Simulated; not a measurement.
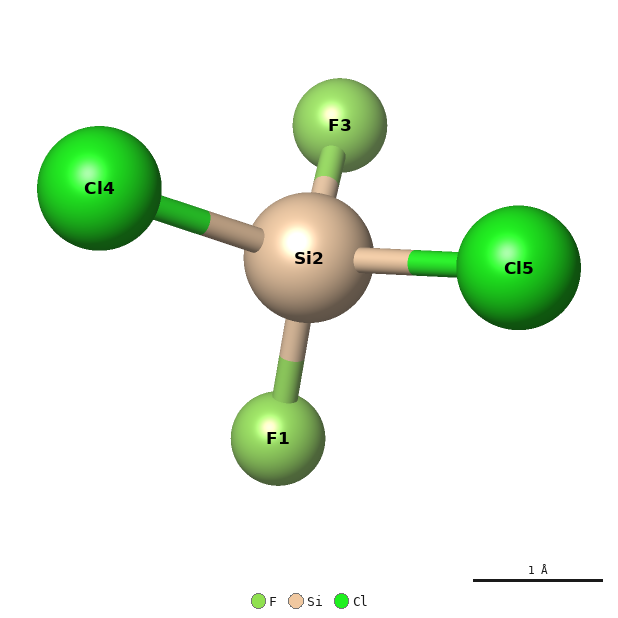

The atoms are numbered. Computed geometry: PBE0-D4/def2-TZVP optimisation.

Estimate the angles F1–Si2–F3, F1–Si2–Cl4, Cl4–Si2–Cl5.

| angle | degrees |
| --- | --- |
| F1–Si2–F3 | 107.7 |
| F1–Si2–Cl4 | 109.3 |
| Cl4–Si2–Cl5 | 111.8 |

Run time: the PBE0-D4/def2-TZVP relaxation behind this (5 atoms in its input) took 6.5 s of wall time on one NVIDIA H100 GPU, with 2 threads of AMD EPYC 7R13. The host and GPU were shared, and the program was a development build.
